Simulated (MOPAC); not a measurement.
## Property calculation, with input and output: C₂H₅ClOSi

- system: C₂H₅ClOSi
- method: PM6-D3H4X, closed shell, dispersion D3H4X, COSMO solvent acetonitrile (MOPAC 23.2.5)

The geometry was optimised with PM6-D3H4X.

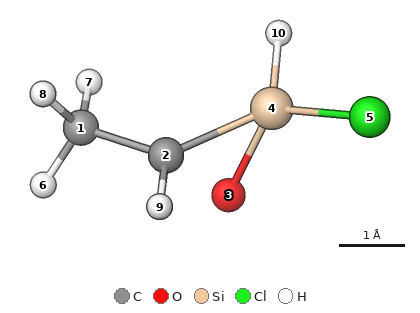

Figure 1. The structure (ball-and-stick view, seen at a tilt; atoms are numbered from 1 in the order of the input). Bond lengths as drawn: Cl–Si 2.00 Å, C–C 1.50 Å, C–H 1.11 to 1.12 Å, C–Si 1.84 Å, H–Si 1.43 Å and O–Si 1.66 Å.

**Input (job.mop)**
```
pl 1scf enpart eps=35.7 localize pm6-d3h4x aux(precision=9) threads=1
C2H5ClOSi

C 0.000000 1 0.000000 1 0.000000 1
C 1.497589 1 0.000000 1 0.000000 1
O 2.081765 1 1.505655 1 0.000000 1
Si 2.562992 1 0.653314 1 1.343978 1
Cl 4.431877 1 -0.030263 1 1.557538 1
H -0.394744 1 0.408560 1 -0.962410 1
H -0.421881 1 0.607272 1 0.838810 1
H -0.356019 1 -1.055936 1 0.114419 1
H 1.932187 1 -0.486420 1 -0.894734 1
H 2.004056 1 1.096938 1 2.588650 1
```

Launch command:
```bash
mopac job.mop
```

**Log**
```
MOPAC v23.2.5
PM6-D3H4X CALCULATION RESULTS

 *  PM6-D3H4   - CORRECT DISPERSION AND HYDROGEN BOND TERMS USING THE D3H4 METHOD
 *  EPS=35.7   - USE COSMO IMPLICIT SOLVATION MODEL
 *  1SCF       - DO 1 SCF AND THEN STOP
 *  THREADS=1  - MULTI-THREADING NOT USED
 *  AUX        - OUTPUT AUXILIARY INFORMATION
 *  ENPART     - ENERGY TO BE PARTITIONED INTO COMPONENTS
 *  LOCALIZE   - LOCALIZED ORBITALS TO BE PRINTED
 *  PL         - MONITOR CONVERGENCE IN DENSITY MATRIX
pl 1scf enpart eps=35.7 localize pm6-d3h4x aux(precision=9) threads=1
 C2H5ClOSi

   ATOM   CHEMICAL          X               Y               Z
  NUMBER   SYMBOL      (ANGSTROMS)     (ANGSTROMS)     (ANGSTROMS)

     1       C          0.00000000  *   0.00000000  *   0.00000000  *
     2       C          1.49758900  *   0.00000000  *   0.00000000  *
     3       O          2.08176500  *   1.50565500  *   0.00000000  *
     4      Si          2.56299200  *   0.65331400  *   1.34397800  *
     5      Cl          4.43187700  *  -0.03026300  *   1.55753800  *
     6       H         -0.39474400  *   0.40856000  *  -0.96241000  *
     7       H         -0.42188100  *   0.60727200  *   0.83881000  *
     8       H         -0.35601900  *  -1.05593600  *   0.11441900  *
     9       H          1.93218700  *  -0.48642000  *  -0.89473400  *
    10       H          2.00405600  *   1.09693800  *   2.58865000  *

          CARTESIAN COORDINATES

    NO.       ATOM           X           Y           Z

     1         C          0.0000      0.0000      0.0000
     2         C          1.4976      0.0000      0.0000
     3         O          2.0818      1.5057      0.0000
     4        Si          2.5630      0.6533      1.3440
     5        Cl          4.4319     -0.0303      1.5575
     6         H         -0.3947      0.4086     -0.9624
     7         H         -0.4219      0.6073      0.8388
     8         H         -0.3560     -1.0559      0.1144
     9         H          1.9322     -0.4864     -0.8947
    10         H          2.0041      1.0969      2.5886

           Empirical Formula: C2 H5 O Si Cl  =    10 atoms

      MOLECULAR POINT GROUP   :   C1

      RHF CALCULATION, NO. OF DOUBLY OCCUPIED LEVELS = 15

 ITERATION   1 PLS= 0.100E+01 0.000E+00 ENERGY     3759.179622 DELTAE 3659.1796219
 ITERATION   2 PLS= 0.112E+01 0.000E+00 ENERGY       48.480311 DELTAE-3710.6993108
 ITERATION   3 PLS= 0.945E-01 0.000E+00 ENERGY      -14.957457 DELTAE  -63.4377677
 ITERATION   4 PLS= 0.630E-01 0.000E+00 ENERGY     -136.420766 DELTAE -121.4633096
 ITERATION   5 PLS= 0.291E-01 0.000E+00 ENERGY      -62.976297 DELTAE   73.4444694
 ITERATION   6 PLS= 0.299E-01 0.000E+00 ENERGY      -66.221754 DELTAE   -3.2454575
 ITERATION   7 PLS= 0.163E-01 0.000E+00 ENERGY      -69.396287 DELTAE   -3.1745322
 ITERATION   8 PLS= 0.453E-02 0.000E+00 ENERGY      -67.556569 DELTAE    1.8397178
 ITERATION   9 PLS= 0.151E-02 0.000E+00 ENERGY      -67.562526 DELTAE   -0.0059574
 ITERATION  10 PLS= 0.719E-03 0.000E+00 ENERGY      -67.565613 DELTAE   -0.0030866
 ITERATION  11 PLS= 0.109E-03 0.000E+00 ENERGY      -67.564214 DELTAE    0.0013987
 ITERATION  12 PLS= 0.671E-04 0.000E+00 ENERGY      -67.564230 DELTAE   -0.0000159
 ITERATION   1 PLS= 0.408E-04 0.000E+00 ENERGY      -71.798523 DELTAE -171.7985233
 ITERATION   2 PLS= 0.279E-01 0.000E+00 ENERGY      -72.549550 DELTAE   -0.7510265
 ITERATION   3 PLS= 0.967E-02 0.000E+00 ENERGY      -72.666965 DELTAE   -0.1174149
 ITERATION   4 PLS= 0.488E-02 0.000E+00 ENERGY      -72.766326 DELTAE   -0.0993610
 ITERATION   5 PLS= 0.776E-03 0.000E+00 ENERGY      -72.717983 DELTAE    0.0483422
 ITERATION   6 PLS= 0.501E-03 0.000E+00 ENERGY      -72.718445 DELTAE   -0.0004612
 ITERATION   7 PLS= 0.329E-03 0.000E+00 ENERGY      -72.719396 DELTAE   -0.0009509
 ITERATION   8 PLS= 0.205E-04 0.000E+00 ENERGY      -72.718762 DELTAE    0.0006331

 -------------------------------------------------------------------------------
 pl 1scf enpart eps=35.7 localize pm6-d3h4x aux(precision=9) threads=1
 C2H5ClOSi

     1SCF WAS SPECIFIED, SO BFGS WAS NOT USED
     SCF FIELD WAS ACHIEVED

                              PM6-D3H4X CALCULATION

          FINAL HEAT OF FORMATION =        -72.71876 KCAL/MOL =    -304.25531 KJ/MOL
          VAN DER WAALS AREA      =        132.61 SQUARE ANGSTROMS

          DIELECTRIC ENERGY       =         -0.27440 EV
          COSMO AREA              =        132.61 SQUARE ANGSTROMS
          COSMO VOLUME            =        124.28 CUBIC ANGSTROMS

          IONIZATION POTENTIAL    =         10.059951 EV
          HOMO LUMO ENERGIES (EV) =        -10.060 -0.492
          NO. OF FILLED LEVELS    =         15
          MOLECULAR WEIGHT        =        108.5994         POINT GROUP:  C1

          MOLECULAR DIMENSIONS (Angstroms)

            Atom       Atom       Distance
            H     6   Cl     5     5.46251
            H    10    H     9     3.50207
            H     8    O     3     2.97621

          SCF CALCULATIONS        =          2

          WALL-CLOCK TIME         =      0.023 SECONDS
          COMPUTATION TIME        =      0.025 SECONDS

   ATOM   CHEMICAL          X               Y               Z
  NUMBER   SYMBOL      (ANGSTROMS)     (ANGSTROMS)     (ANGSTROMS)

     1       C          0.00000000  *   0.00000000  *   0.00000000  *
     2       C          1.49758900  *   0.00000000  *   0.00000000  *
     3       O          2.08176500  *   1.50565500  *   0.00000000  *
     4      Si          2.56299200  *   0.65331400  *   1.34397800  *
     5      Cl          4.43187700  *  -0.03026300  *   1.55753800  *
     6       H         -0.39474400  *   0.40856000  *  -0.96241000  *
     7       H         -0.42188100  *   0.60727200  *   0.83881000  *
     8       H         -0.35601900  *  -1.05593600  *   0.11441900  *
     9       H          1.93218700  *  -0.48642000  *  -0.89473400  *
    10       H          2.00405600  *   1.09693800  *   2.58865000  *

                             CARTESIAN COORDINATES

   1    C        0.000000000     0.000000000     0.000000000
   2    C        1.497589000     0.000000000     0.000000000
   3    O        2.081765000     1.505655000     0.000000000
   4   Si        2.562992000     0.653314000     1.343978000
   5   Cl        4.431877000    -0.030263000     1.557538000
   6    H       -0.394744000     0.408560000    -0.962410000
   7    H       -0.421881000     0.607272000     0.838810000
   8    H       -0.356019000    -1.055936000     0.114419000
   9    H        1.932187000    -0.486420000    -0.894734000
  10    H        2.004056000     1.096938000     2.588650000

           Empirical Formula: C2 H5 O Si Cl  =    10 atoms

      MOLECULAR POINT GROUP   :   C1

                  EIGENVALUES
 -29.60108 -26.54317 -25.86497 -20.84949 -17.75257 -15.71484 -14.73257 -13.96112
 -13.25605 -12.85227 -12.58518 -12.37795 -11.85173 -11.50665 -10.05995  -0.49167
  -0.11618   0.12473   0.65634   1.28171   2.03814   2.10767   3.34610   3.91711
   4.29190   4.85601   5.53443   5.71646   5.95848   6.61320  88.03382  88.12022
  88.17286  88.49039  88.49195

              NET ATOMIC CHARGES AND DIPOLE CONTRIBUTIONS

  ATOM NO.   TYPE          CHARGE      No. of ELECS.   s-Pop       p-Pop       d-Pop
    1          C          -0.518096        4.5181     1.09357     3.42453
    2          C           0.036261        3.9637     1.15593     2.80781
    3          O          -0.601364        6.6014     1.81249     4.78887
    4         Si           0.516400        3.4836     1.06761     1.34924     1.06675
    5         Cl          -0.146390        7.1464     1.99196     5.15249     0.00194
    6          H           0.175573        0.8244     0.82443
    7          H           0.180758        0.8192     0.81924
    8          H           0.185754        0.8142     0.81425
    9          H           0.139647        0.8604     0.86035
   10          H           0.031456        0.9685     0.96854
 DIPOLE           X         Y         Z       TOTAL
 POINT-CHG.    -1.929    -2.938     2.048     4.068
 HYBRID         0.593     0.569    -0.697     1.077
 SUM           -1.336    -2.369     1.351     3.037

          ATOMIC ORBITAL ELECTRON POPULATIONS

     Atom    s        px        py        pz      x^2-y^2     xz        z^2       yz        xy
    1  C   1.09357   1.04350   1.18727   1.19376
    2  C   1.15593   0.96890   0.65393   1.18497
    3  O   1.81249   1.65805   1.44663   1.68419
    4 Si   1.06761   0.43592   0.35667   0.55666   0.11800   0.24244   0.23845   0.25183   0.21602
    5 Cl   1.99196   1.48702   1.80159   1.86388   0.00063   0.00040   0.00028   0.00008   0.00054
    6  H   0.82443
    7  H   0.81924
    8  H   0.81425
    9  H   0.86035
   10  H   0.96854

          NUMBER OF ITERATIONS =  12
          LOCALIZATION VALUE =   9.790195501

  NUMBER OF CENTERS  LMO ENERGY     COMPOSITION OF ORBITALS
                                    (AS PERCENT OF THE LMO)

   1    1.0000        -25.69856   CL 5 100.0
   2    1.5779        -19.85673   O  3 76.06   SI 4 23.49
   3    1.0327        -19.64081   O  3 98.39   SI 4  1.43
   4    2.0351        -17.97849   C  1 50.39   C  2 48.73
   5    1.8908        -17.38665   O  3 67.24   C  2 27.17   SI 4  5.44
   6    2.0071        -17.28624   C  2 56.12   H  9 42.80
   7    1.9851        -16.51609   C  1 58.21   H  8 40.60
   8    1.9657        -16.45536   C  1 58.27   H  6 41.13
   9    1.9562        -16.42532   C  1 58.67   H  7 40.87
  10    1.7160        -15.54886   CL 5 70.84   SI 4 28.44
  11    1.8684        -15.11432   C  2 64.16   SI 4 35.15
  12    2.0017        -14.31278   SI 4 52.67   H 10 47.14
  13    1.2692        -12.66891   O  3 88.01   SI 4 11.52
  14    1.1631        -12.33248   CL 5 92.42   SI 4  7.51
  15    1.1360        -12.28801   CL 5 93.61   SI 4  6.26

                     LOCALIZED ORBITALS

    ROOT NO.    1           2           3           4           5           6

           -25.69856   -19.85673   -19.64081   -17.97849   -17.38665   -17.28624

  S  C   1  -0.00016     0.00785    -0.00457     0.34711     0.00990    -0.01197
 PX  C   1  -0.00040     0.01158    -0.00138     0.61893     0.01163     0.00061
 PY  C   1   0.00003    -0.00454    -0.00218     0.01752     0.00174    -0.00678
 PZ  C   1  -0.00001     0.00016     0.00030     0.00163     0.00160    -0.01560

  S  C   2   0.00095    -0.02356    -0.01021     0.37602    -0.13508     0.42186
 PX  C   2  -0.00015     0.00716    -0.00662    -0.58656    -0.10469     0.23349
 PY  C   2  -0.00123     0.01595     0.00350     0.04222    -0.48383    -0.25116
 PZ  C   2   0.00088    -0.00667    -0.00725    -0.00555     0.09164    -0.51544

  S  O   3   0.00071     0.43822     0.82599    -0.00462    -0.17613    -0.00641
 PX  O   3  -0.00008     0.39114    -0.16375     0.00699     0.34301    -0.00484
 PY  O   3  -0.00041    -0.11821     0.33021     0.00326     0.71844     0.00555
 PZ  O   3   0.00095     0.63374    -0.40721    -0.00606     0.08697    -0.00407

  S Si   4  -0.00210     0.21527    -0.02268    -0.02182     0.00144    -0.01316
 PX Si   4   0.00209    -0.00084    -0.05180    -0.05469     0.06420     0.01344
 PY Si   4  -0.00105     0.21021     0.05006     0.02435     0.02098    -0.00150
 PZ Si   4   0.00106    -0.22023    -0.06510     0.00133     0.05961    -0.05252
 X2 Si   4   0.00116    -0.09811     0.00825     0.04178    -0.10449    -0.03761
 XZ Si   4  -0.00109     0.05972    -0.01957    -0.00421    -0.10528    -0.02369
 Z2 Si   4   0.00165     0.08610    -0.03357    -0.01520    -0.13970     0.04207
 YZ Si   4   0.00125    -0.26540     0.05136    -0.04705     0.00310     0.01574
 XY Si   4  -0.00043    -0.06960     0.00985    -0.00173     0.06879    -0.04575

  S Cl   5   0.99299    -0.00269     0.00319     0.00173    -0.00086     0.00060
 PX Cl   5   0.11158     0.02282    -0.02724    -0.01383     0.00582    -0.00384
 PY Cl   5  -0.03806    -0.01315     0.00322     0.00332    -0.00202     0.00562
 PZ Cl   5   0.00723     0.00796     0.00789    -0.00220     0.00366     0.00450
 X2 Cl   5  -0.00079     0.00388    -0.00129    -0.00025    -0.00292     0.00235
 XZ Cl   5  -0.00020     0.00474     0.00146    -0.00086    -0.00123     0.00502
 Z2 Cl   5   0.00136    -0.00331     0.00064    -0.00027    -0.00088     0.00155
 YZ Cl   5   0.00015    -0.00452    -0.00073    -0.00027    -0.00035     0.00053
 XY Cl   5   0.00065    -0.00736    -0.00047    -0.00017     0.00086     0.00164

  S  H   6   0.00017    -0.00496     0.00201     0.00162     0.01101    -0.00483

  S  H   7   0.00010     0.00021    -0.00001     0.00082     0.00665     0.02427

  S  H   8  -0.00021    -0.00074     0.00138     0.00100    -0.02821     0.00200

  S  H   9  -0.00048     0.00685     0.00193    -0.01072     0.01405     0.65419

  S  H  10   0.00085    -0.04860     0.02697     0.01248    -0.00850     0.01792

    ROOT NO.    7           8           9          10          11          12

           -16.51609   -16.45536   -16.42532   -15.54886   -15.11432   -14.31278

  S  C   1   0.37548     0.37651     0.37727    -0.00658    -0.01292     0.00036
 PX  C   1  -0.19458    -0.21627    -0.22903    -0.00837     0.00224     0.00891
 PY  C   1  -0.63148     0.24421     0.36714    -0.00058    -0.00653    -0.00215
 PZ  C   1   0.06697    -0.57839     0.50703    -0.00384     0.02145    -0.00312

  S  C   2  -0.02377    -0.00242    -0.00609     0.02413     0.48757    -0.01345
 PX  C   2  -0.02249     0.00020    -0.00108     0.01332     0.27052     0.00368
 PY  C   2  -0.09008     0.04258     0.03594    -0.01523    -0.12345     0.02692
 PZ  C   2   0.01542    -0.02950     0.01179     0.02931     0.56165    -0.01332

  S  O   3   0.01135    -0.00715    -0.00523     0.00413    -0.00755    -0.00632
 PX  O   3  -0.01222     0.00340     0.00899     0.01811    -0.00612     0.00089
 PY  O   3  -0.03311     0.01628     0.01027    -0.00904     0.00320     0.00995
 PZ  O   3   0.00024    -0.00100    -0.00244     0.01357    -0.00561    -0.00386

  S Si   4  -0.01066     0.03175    -0.00545    -0.29966     0.33835     0.52942
 PX Si   4  -0.00741    -0.00147    -0.03843    -0.34400    -0.17924    -0.13802
 PY Si   4  -0.01757    -0.00957     0.00631     0.11886    -0.23781     0.13338
 PZ Si   4   0.00789    -0.02637    -0.00834     0.00688    -0.24013     0.35926
 X2 Si   4   0.00200    -0.01514     0.01050    -0.14317    -0.01468    -0.00622
 XZ Si   4   0.00218     0.00564    -0.00757    -0.05512     0.13594    -0.18649
 Z2 Si   4   0.01261    -0.00773    -0.00770     0.14560    -0.07337     0.17318
 YZ Si   4  -0.00094     0.01460    -0.00595     0.03949     0.16778     0.12021
 XY Si   4  -0.00925     0.01652    -0.00869     0.12564     0.19611    -0.03464

  S Cl   5   0.00036    -0.00067     0.00112    -0.09924    -0.00327    -0.00157
 PX Cl   5  -0.00232     0.00563    -0.00839     0.77788     0.02863     0.01253
 PY Cl   5   0.00367    -0.00220     0.00349    -0.28573    -0.00659    -0.00469
 PZ Cl   5  -0.00178     0.00276     0.00021     0.10797     0.00909     0.00194
 X2 Cl   5   0.00033     0.00023     0.00025    -0.00812     0.00898     0.01068
 XZ Cl   5  -0.00019     0.00049     0.00027    -0.00244     0.00762    -0.00374
 Z2 Cl   5   0.00004    -0.00028    -0.00002     0.00630    -0.00521    -0.00708
 YZ Cl   5   0.00025    -0.00014    -0.00014     0.00109    -0.00005     0.00185
 XY Cl   5   0.00058    -0.00035     0.00009     0.00655    -0.00180    -0.01113

  S  H   6   0.01159     0.64132     0.00844     0.00388     0.02268    -0.00019

  S  H   7   0.01157     0.00871     0.63928    -0.00154    -0.00659     0.00708

  S  H   8   0.63717     0.01191     0.01157    -0.00247     0.00097     0.00302

  S  H   9   0.00016    -0.00594     0.02698    -0.00819    -0.00436     0.00706

  S  H  10   0.00504    -0.00940    -0.00182     0.06724    -0.06618     0.68658

    ROOT NO.   13          14          15

           -12.66891   -12.33248   -12.28801

  S  C   1   0.02618    -0.00148    -0.00102
 PX  C   1   0.03343    -0.00469    -0.00468
 PY  C   1   0.00072    -0.00274     0.00145
 PZ  C   1   0.00647     0.00095     0.00004

  S  C   2  -0.01110     0.01133     0.01885
 PX  C   2   0.02920     0.00589     0.00743
 PY  C   2  -0.00239     0.01298    -0.01208
 PZ  C   2  -0.01806     0.00287     0.01446

  S  O   3   0.01754    -0.01220     0.00907
 PX  O   3   0.72845    -0.00991     0.01213
 PY  O   3  -0.28711     0.00536    -0.00012
 PZ  O   3  -0.51649     0.00063    -0.00467

  S Si   4   0.01796     0.00455    -0.01515
 PX Si   4   0.18154     0.05933     0.02121
 PY Si   4  -0.07978     0.18566     0.02924
 PZ Si   4  -0.07634    -0.05621     0.15059
 X2 Si   4  -0.01187     0.11735     0.01490
 XZ Si   4  -0.13454    -0.02556     0.17453
 Z2 Si   4   0.17666    -0.01770     0.02819
 YZ Si   4   0.01123     0.05365    -0.05438
 XY Si   4   0.14188     0.12777     0.06250

  S Cl   5  -0.00246    -0.00455     0.00680
 PX Cl   5   0.01454     0.35005    -0.02512
 PY Cl   5  -0.01143     0.85962     0.27981
 PZ Cl   5   0.01454    -0.25027     0.92581
 X2 Cl   5  -0.00070    -0.00489    -0.00077
 XZ Cl   5   0.00493     0.00193    -0.00634
 Z2 Cl   5   0.00223     0.00030    -0.00065
 YZ Cl   5  -0.00338    -0.00078     0.00198
 XY Cl   5  -0.00223    -0.00596    -0.00172

  S  H   6  -0.00250    -0.00021     0.00333

  S  H   7  -0.00079    -0.00009     0.00139

  S  H   8  -0.00508     0.00357    -0.00096

  S  H   9  -0.02992     0.00345     0.00606

  S  H  10   0.00148    -0.00285    -0.01460

          BONDING CONTRIBUTION OF EACH M.O.

  0.0002  1.4325  0.1130  2.0195  1.8520  1.9929  1.9670  1.9516  1.9455  1.6058
  1.7926  1.9375  0.8283  0.5544  0.4667 -1.4103 -0.4808 -0.4925 -0.4461 -0.8296
 -0.9832 -1.4810 -1.4545 -1.5226 -1.9392 -1.6941 -1.9198 -1.9313 -1.9614 -1.9070
 -0.0040 -0.0006 -0.0012 -0.0001 -0.0001

            For more detail of energy partitioning, add keyword 'LARGE'

                    Total contribution from hydrogen bonds:         0.000 disp.:   -0.737 Tot:    -0.737 kcal/mol

***  SUMMARY OF ENERGY PARTITION  ***
 ---------------------------------------
     ONE-CENTER TERMS

 ELECTRON-NUCLEAR  (ONE-ELECTRON)        -1399.8495 EV
 ELECTRON-ELECTRON (TWO-ELECTRON)          581.8670 EV

 TOTAL OF ONE-CENTER TERMS                -817.9825 EV
 ---------------------------------------
     TWO-CENTER TERMS

 RESONANCE ENERGY                         -113.6211 EV
 EXCHANGE ENERGY                           -46.5386 EV

 EXCHANGE + RESONANCE ENERGY:             -160.1597 EV

 ELECTRON-ELECTRON REPULSION              1850.1754 EV
 ELECTRON-NUCLEAR ATTRACTION             -3753.1643 EV
 NUCLEAR-NUCLEAR REPULSION                1948.3121 EV

 TOTAL ELECTROSTATIC INTERACTION            45.3232 EV

 GRAND TOTAL OF TWO-CENTER TERMS          -114.8365 EV
 ---------------------------------------
 ETOT (EONE + ETWO)                       -932.8190 EV

 *                    *
 * JOB ENDED NORMALLY *
 *                    *

 TOTAL JOB TIME:             0.03 SECONDS

 == MOPAC DONE ==
```

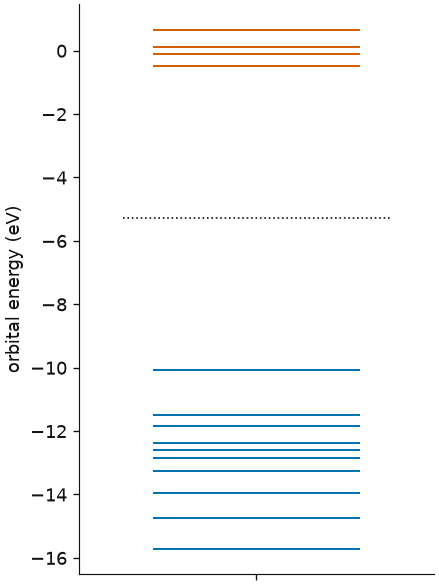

Figure 2. Orbital energies near the frontier; the dotted line parts filled from empty levels, and levels within 0.02 eV of each other stand side by side. Highest filled −10.06 eV, lowest empty −0.49 eV, 9.57 eV apart.

**Key numbers**

| quantity | value |
| --- | --- |
| outcome | converged |
| heat of formation | −72.72 kcal/mol |
| basis functions | 35 |
| HOMO | −10.06 eV |
| LUMO | −0.49 eV |
| dipole moment | 3.04 D |
| hardware | 1 thread of Arm Neoverse N1, 98 GiB of memory available, shared host |
| peak memory | 0.11 GiB |

MOPAC's energies along a path are heats of formation.
